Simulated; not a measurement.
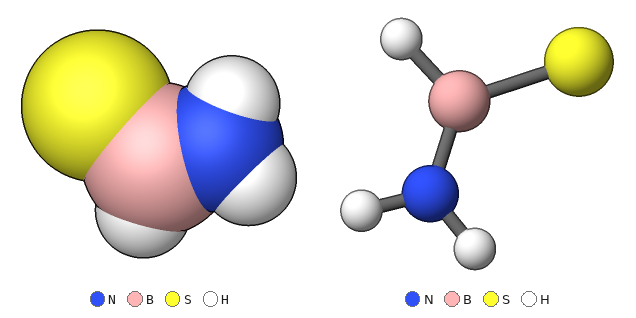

The same structure drawn twice, from different directions.

Charge 0, doublet.

Identify the structure.

Formula BH3NS. SMILES: `NB[S]`. It has no ring. Among its groups: B–H bond. This geometry has Cs symmetry. It is an open-shell species. All atoms lie on one plane. Coordination: 1 N trigonal planar; 1 B trigonal planar.

The parts below concern this one geometry. Atoms keep their numbers from picture to picture. The computed structure is the end point of a PBE0-D4/def2-TZVP optimisation. No frequency run is at hand to confirm it as a minimum.

## Electronic properties

No frequency run is at hand to confirm it as a minimum. Method: UKS PBE0-D4/def2-TZVPP.

**What is the ⟨S²⟩ of the determinant?**

0.756.

**Give the HOMO energy (Kohn–Sham orbital) at this level.**

−7.12 eV.

## Dipole moment

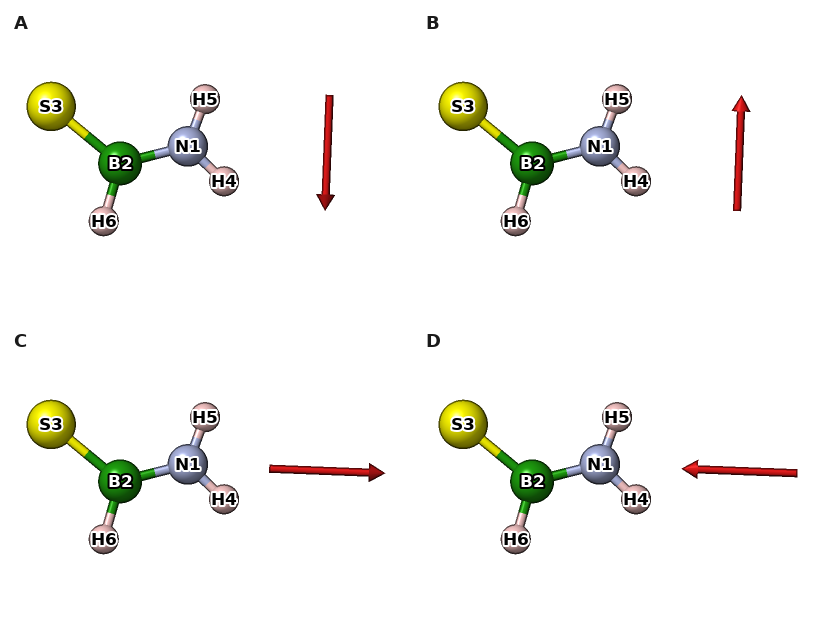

The same molecule four times, each with an arrow. No frequency run is at hand to confirm it as a minimum. Method: UKS PBE0-D4/def2-TZVP.

**Which arrow points along the dipole moment, from the negative to the positive end?**

C. The dipole moment is 2.43 D; it points from the side of S3 to the side of H4 (the outermost atoms at the two ends).

## Charges

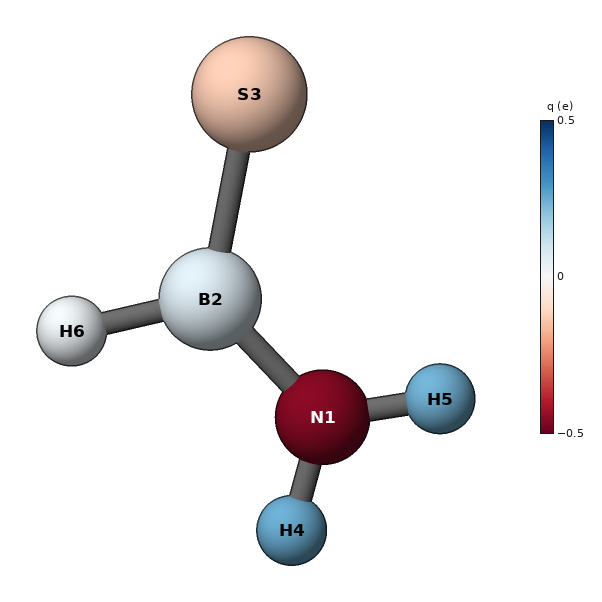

Atoms are coloured by their Mulliken charges. No frequency run is at hand to confirm it as a minimum. Properties computed with UKS PBE0-D4/def2-TZVP.

Give the Mulliken charges atom by atom.

```
atom  value (e)
  N1      −0.46
  B2       0.07
  S3      −0.13
  H4       0.25
  H5       0.24
  H6       0.02
```

Mulliken values depend strongly on the basis set and can even reverse the polarity of a bond.

Wall times with 6 atoms in the input: PBE0-D4/def2-TZVPP, 3.4 s; PBE0-D4/def2-TZVP relaxation, 19 s. They ran on 2 threads of Arm Neoverse V2. Launch command: `dft run in.yaml --threads 2 --pin off --events-out ev --progress --plain --max-ram 4352MiB`. The times give a sense of scale, and aren't a controlled comparison. The hosts were shared with other jobs. The program was a development build.
